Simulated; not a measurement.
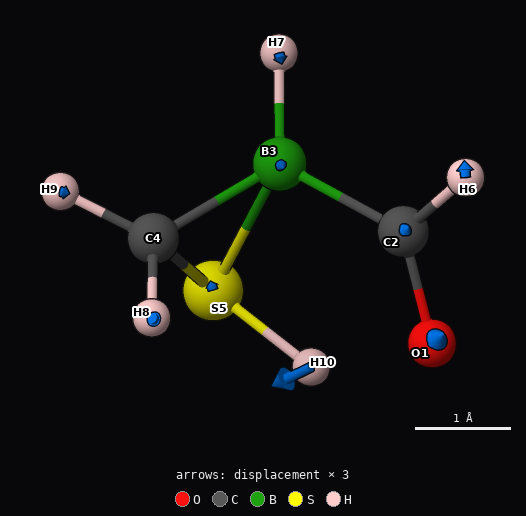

This is a relaxation of C2H5BOS. The starting structure is drawn; blue arrows show the displacements, magnified 3 times. The two geometries are superimposed by the best rigid fit.

A ball-and-stick model, seen at a tilt.

The start comes from PBE-D4/def2-SVP.

All numbers below come from RKS PBE0-D4/def2-TZVP.

The input:
```yaml
crystal:
  periodic: [false, false, false]
  atoms:
    - {symbol: O, position_ang: [-1.562679, -0.916056, 0.857237]}
    - {symbol: C, position_ang: [-1.156985, 0.251935, 0.783554]}
    - {symbol: B, position_ang: [0.327152, 0.643219, 0.322670]}
    - {symbol: C, position_ang: [0.695566, 0.044599, -1.094047]}
    - {symbol: S, position_ang: [1.283381, -1.115270, 0.238809]}
    - {symbol: H, position_ang: [-1.905953, 1.069768, 0.996950]}
    - {symbol: H, position_ang: [0.932550, 1.579262, 0.802866]}
    - {symbol: H, position_ang: [-0.058458, -0.435004, -1.741997]}
    - {symbol: H, position_ang: [1.564097, 0.436073, -1.650575]}
    - {symbol: H, position_ang: [-0.035572, -1.609727, 0.487432]}
basis:
  gaussian: {orbitals: def2-TZVP}
hamiltonian: {xc: pbe0, dispersion: d4}
relax: {f_tol: 0.005, max_steps: 150}
```

Atoms of which element are displaced furthest, and by how much?

Hydrogen: up to 0.19 Å, against 0.11 Å for oxygen.

What happened in the run?

The energy falls by 0.084 eV in 9 accepted moves (12 points after the start). Largest force component: 1.3 eV/Å at the start, 0.0022 eV/Å at the end. The line search rejected the trial steps at points 3, 7, 11 of the run, counted from 0. The largest move after the best rigid fit is that of H10, 0.19 Å. By element the largest moves are H 0.19 Å, O 0.11 Å, C 0.04 Å, S 0.04 Å, B 0.03 Å. Among the contacts that change: S5–H10 1.430 → 1.364 Å, C4–S5 1.862 → 1.837 Å, O1–C2 1.239 → 1.217 Å, B3–H7 1.214 → 1.194 Å. Among the angles between lasting bonds that change: B3–S5–H10 81.7° → 87.5°, C2–B3–S5 103.9° → 106.7°, S5–B3–H7 117.1° → 114.3°.

Cost: a run of the PBE0-D4/def2-TZVP relaxation behind this (10 atoms in its input) took 39 s of wall time on 4 threads of Arm Neoverse V1. Launch command: `dft run in.yaml --threads 4 --pin off --events-out ev --progress --plain --max-ram 10444MiB`. The host was shared with other jobs. The program was a development build.
